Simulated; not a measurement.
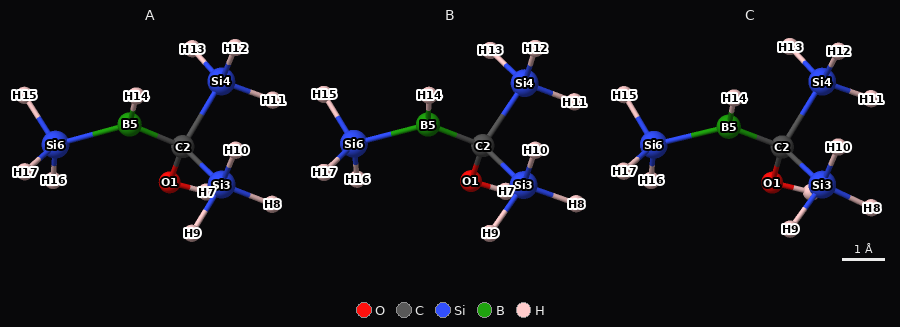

3 geometries from one relaxation of CH$_{11}$BOSi$_{3}$, in shuffled order. Style: ball-and-stick. Shown from a free direction.

The run prepares the start of a later molecular dynamics calculation, from a guessed geometry.

The calculation used RKS PBE0/STO-3G. Set-up: no spin polarisation; force threshold 0.02 eV/Å; at most 40 steps.

> Put them in the order of the run, from the start to the converged end.

B, A, C. They are steps 0, 1, 8, at +0.788 eV, +0.098 eV relative to the last. The atom that moves furthest after the best rigid fit is H13 (0.22 Å). By element the largest moves are H 0.22 Å, O 0.15 Å, Si 0.11 Å, B 0.09 Å, C 0.05 Å. Some distances before and after: Si4–H13 1.584 → 1.443 Å, O1–C2 1.393 → 1.472 Å, Si3–H9 1.515 → 1.443 Å, C2–Si3 1.852 → 1.914 Å. Among the angles between lasting bonds that change: C2–B5–H14 121.9° → 116.0°, C2–O1–H7 108.0° → 102.7°, C2–Si3–H8 112.5° → 107.6°. After 7 accepted moves (8 points after the start) the energy has fallen by 0.788 eV. Largest force component: 3.6 eV/Å at the start, 0.0079 eV/Å at the end. The line search rejected the trial step at point 3 of the run, counted from 0.

Limits of the set-up: STO-3G is a minimal basis, so the numbers are rough.

Run time: the PBE0/STO-3G relaxation behind this (17 atoms in its input) took 39 s (wall time) on one thread of Arm Neoverse V1, with a peak memory of 0.14 GiB. Launch command: `dft run input.yaml --threads 1 --pin off --max-ram 2048MiB --backend cpu --events-out ev --progress --plain --runs-dir out`. The host was shared, and the program was a development build.
